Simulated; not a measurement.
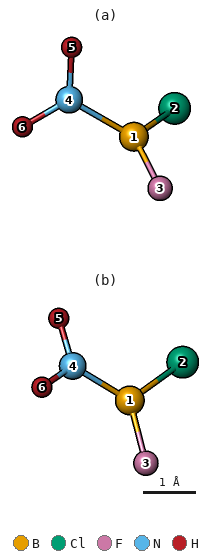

The structure of BNH2ClF before (top) and after (bottom) a relaxation, at one scale.

A ball-and-stick model, seen from a free direction.

The run prepares the start of a later molecular dynamics calculation, from a guessed geometry.

The calculation used an electronic-structure code, RKS PBE/def2-SVP. Settings: no spin polarisation; force threshold 0.02 eV/Å; at most 40 steps.

Q: Describe what moved and what it gained.

A: The largest move after the best rigid fit is that of H6, 0.70 Å. By element the largest moves are H 0.70 Å, Cl 0.42 Å, F 0.42 Å, B 0.09 Å, N 0.08 Å. Some distances before and after: B1–N4 1.550 → 1.400 Å, B1–Cl2 1.860 → 1.781 Å, N4–H5 1.060 → 1.018 Å, B1–F3 1.320 → 1.341 Å. Among the angles between lasting bonds that change: H5–N4–H6 120.0° → 115.1°, B1–N4–H5 120.0° → 123.0°. Among other motions, groups turn about B1–N4 by about 65°. The energy falls by 1.115 eV in 6 geometry steps. The largest force component goes from 3.4 to 0.018 eV/Å. The run took 12 s on 1 thread of Arm Neoverse V2, on a shared host, peak memory 0.15 GiB.
